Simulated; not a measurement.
C2H3NOS: several calculations on one system

## 1. Relaxation

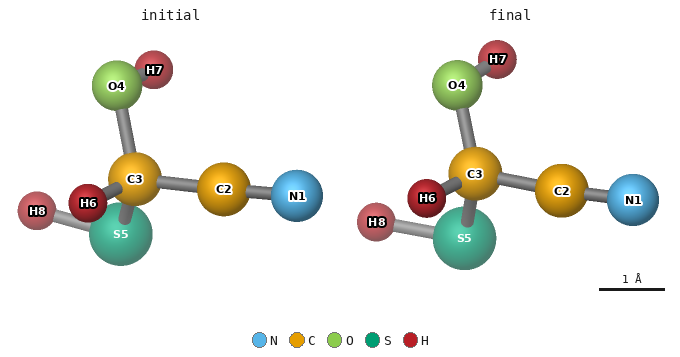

The structure of C2H3NOS before (left) and after (right) a relaxation, at one scale.

Style: ball-and-stick. Shown from a free direction.

The run was meant to prepare an end point of a later path (torsion) calculation, from a guessed geometry; whether the relaxed structure still is that end point isn't judged here.

All numbers below come from RKS LDA/6-31G.

The input:
```yaml
crystal:
  periodic: [false, false, false]
  atoms:
    - { symbol: "N", position_ang: [1.2428, -1.926, 1.3964] }
    - { symbol: C, position_ang: [0.684, -0.964, 0.8858] }
    - { symbol: C, position_ang: [0.021, 0.2091, 0.2278] }
    - { symbol: O, position_ang: [0.8777, 0.6463, -0.8976] }
    - { symbol: S, position_ang: [-1.6473, -0.1339, -0.3023] }
    - { symbol: H, position_ang: [0.0304, 1.0594, 0.9458] }
    - { symbol: H, position_ang: [0.7271, -0.0713, -1.5492] }
    - { symbol: H, position_ang: [-1.8436, 1.1233, -0.7625] }
basis:
  gaussian: { orbitals: "6-31G" }
hamiltonian:
  xc: lda
relax:
  f_tol: 0.015
  max_steps: 40
```

Run as
```bash
dft run input.yaml --threads 1 --pin off --max-ram 2048MiB --backend cpu --events-out ev --progress --plain --runs-dir out
```

Question: Summarise the run.

Answer: After 6 accepted moves (7 points after the start) the energy has fallen by 37.3 kJ/mol. The largest force component goes from 3.5 to 0.015 eV/Å. The line search rejected the trial step at point 6 of the run, counted from 0. H7 moves most after the best rigid fit: 0.20 Å. Largest moves by element: H 0.20 Å, N 0.13 Å, C 0.10 Å, S 0.09 Å, O 0.01 Å. Some distances before and after: C3–S5 1.784 → 1.912 Å, C3–O4 1.480 → 1.408 Å, C2–C3 1.500 → 1.451 Å, N1–C2 1.224 → 1.179 Å. Among the angles between lasting bonds that change: C3–O4–H7 101.5° → 110.4°, C2–C3–S5 113.2° → 105.7°, C2–C3–O4 108.0° → 113.6°. Cost: 20 s on 1 thread of Arm Neoverse V1 (shared host), peak memory 0.15 GiB.

## 2. Relaxation

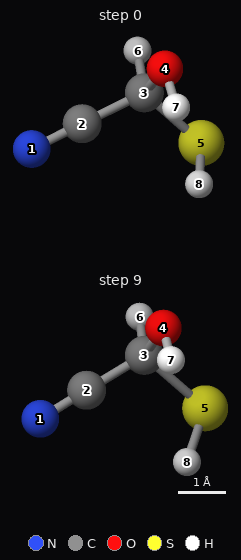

The structure of C2H3NOS before (top) and after (bottom) a relaxation, at one scale.

Style: ball-and-stick. Shown from a free direction.

The run was meant to prepare an end point of a later path (torsion) calculation, from a guessed geometry; whether the relaxed structure still is that end point isn't judged here.

Computed with an electronic-structure code, RKS LDA/6-31G.

The input:
```yaml
crystal:
  periodic: [false, false, false]
  atoms:
    - { symbol: "N", position_ang: [1.2428, -1.926, 1.3964] }
    - { symbol: C, position_ang: [0.684, -0.964, 0.8858] }
    - { symbol: C, position_ang: [0.021, 0.2091, 0.2278] }
    - { symbol: O, position_ang: [0.8777, 0.6463, -0.8976] }
    - { symbol: S, position_ang: [-1.6473, -0.1339, -0.3023] }
    - { symbol: H, position_ang: [0.0304, 1.0594, 0.9458] }
    - { symbol: H, position_ang: [0.7271, -0.0713, -1.5492] }
    - { symbol: H, position_ang: [-1.25924, -1.1074, -1.15821] }
basis:
  gaussian: { orbitals: "6-31G" }
hamiltonian:
  xc: lda
relax:
  f_tol: 0.015
  max_steps: 40
output:
  orbitals: {}
```

Launched with:
```bash
dft run input.yaml --threads 1 --pin off --max-ram 2048MiB --backend cpu --events-out ev --progress --plain --runs-dir out
```

**What changed between the two?**

The atom that moves furthest after the best rigid fit is H8 (0.50 Å). By element the largest moves are H 0.50 Å, N 0.21 Å, O 0.13 Å, C 0.10 Å, S 0.08 Å. Among the contacts that change: C3–S5 1.784 → 1.913 Å, C3–O4 1.480 → 1.407 Å, C2–C3 1.500 → 1.449 Å, N1–C2 1.224 → 1.180 Å. Among the angles between lasting bonds that change: C3–O4–H7 101.5° → 111.3°, S5–C3–H6 110.3° → 103.1°, C2–C3–O4 108.0° → 113.1°. Among other motions, groups turn about C3–S5 by about 25°. After 8 accepted moves (9 points after the start) the energy has fallen by 41.9 kJ/mol. Largest force component: 3.3 eV/Å at the start, 0.0071 eV/Å at the end. The line search rejected the trial step at point 3 of the run, counted from 0. The run took 25 s on 1 thread of Arm Neoverse V1 (shared host), peak memory 0.15 GiB.

## 3. Path

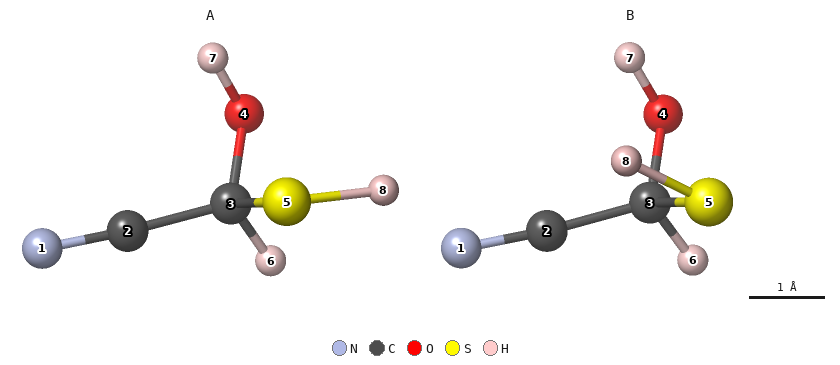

The two relaxed end points of a path for C2H3NOS. Style: ball-and-stick. Shown from a free direction.

Level of theory: RKS LDA/6-31G.

Input file:
```yaml
crystal:
  periodic: [false, false, false]
  atoms:
    - { symbol: "N", position_ang: [1.119148, -1.903575, 1.366622] }
    - { symbol: C, position_ang: [0.641541, -0.944369, 0.875731] }
    - { symbol: C, position_ang: [0.115744, 0.230825, 0.205918] }
    - { symbol: O, position_ang: [0.886468, 0.644151, -0.897032] }
    - { symbol: S, position_ang: [-1.687397, -0.201678, -0.261379] }
    - { symbol: H, position_ang: [0.081921, 1.08901, 0.897703] }
    - { symbol: H, position_ang: [0.920323, -0.072409, -1.584447] }
    - { symbol: H, position_ang: [-1.985649, 1.100946, -0.658915] }
basis:
  gaussian: { orbitals: "6-31G" }
hamiltonian:
  xc: lda
neb:
  order_check: false
  images: 5
  f_tol: 0.05
  max_iterations: 60
  initial_path: idpp
  final_atoms:
    - { symbol: "N", position_ang: [0.57381985, -1.96067124, 1.14667637] }
    - { symbol: C, position_ang: [0.3995787, -0.85492368, 0.77361165] }
    - { symbol: C, position_ang: [0.22733625, 0.47592136, 0.22578123] }
    - { symbol: O, position_ang: [1.06083656, 0.73059155, -0.87911228] }
    - { symbol: S, position_ang: [-1.63816748, 0.74734725, -0.10199935] }
    - { symbol: H, position_ang: [0.46416404, 1.25032812, 0.97426663] }
    - { symbol: H, position_ang: [0.87439544, 0.10108715, -1.62288729] }
    - { symbol: H, position_ang: [-1.86986435, -0.5467795, -0.57213595] }
```

Run as
```bash
dft run input.yaml --threads 1 --pin off --max-ram 2048MiB --backend cpu --events-out ev --progress --plain --runs-dir out
```

Question: What barrier does the band find between them, and by what path?

Answer: The highest point, image 3, lies 0.167 eV above the start and 0.129 eV above the end; the end is at +0.038 eV relative to the start. The motion is a rotation about the C3–S5 bond by about 150°. No bond forms or breaks between the ends. Among the angles between lasting bonds that change up to the highest image: S5–C3–H6 107.5° → 104.1°, C2–C3–S5 105.7° → 108.4°. The band is converged.

Energies of the converged images:

| image | path (Å) | E (eV) |
| --- | --- | --- |
| 0 | 0.00 | 0.000 |
| 1 | 0.45 | 0.036 |
| 2 | 0.90 | 0.122 |
| 3 | 1.35 | 0.167 |
| 4 | 1.83 | 0.127 |
| 5 | 2.31 | 0.064 |
| 6 | 2.78 | 0.038 |

The geometry at the top of the path:

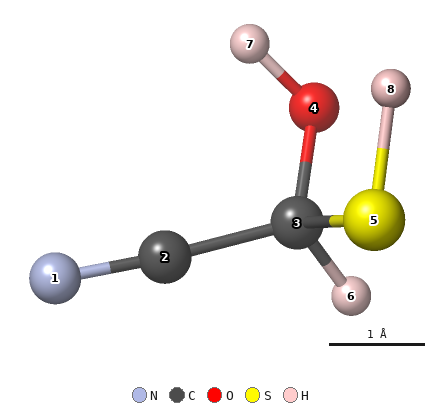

The run took 62 s on 1 thread of Arm Neoverse V1 (shared host), peak memory 0.1 GiB.
